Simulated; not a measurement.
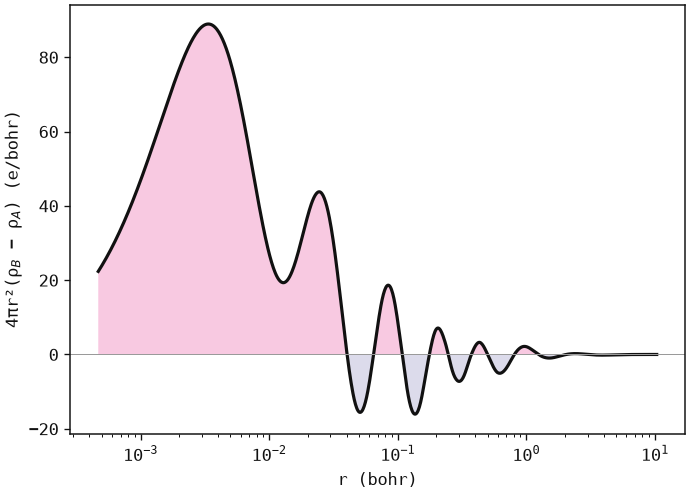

The Bh⁺ ion in [Rn] 5f14 6d4 7s2 (open shells shared over both j by 2j + 1) was computed with two values of the speed of light (atomic units): c = 137.036; c = 411.108. All numbers are computed, not measured: Dirac Kohn-Sham, PBE, spin-unpolarised, spherical densities, point nucleus (the in-house radial solver).

The plot shows the radial density of run B less that of run A; on the logarithmic r axis, areas aren't charges.

Assign A and B and describe the change of the density.

A is c = 411.108; B is c = 137.036. B holds 3.3 electrons more than A where the difference is positive (most at r = 0.0034 bohr) and 3.3 electrons fewer where it is negative (most at r = 0.14 bohr), with no net change.

Time and hardware: two timed runs behind this needed 0.12 s of wall time each, on one thread (processor not recorded).
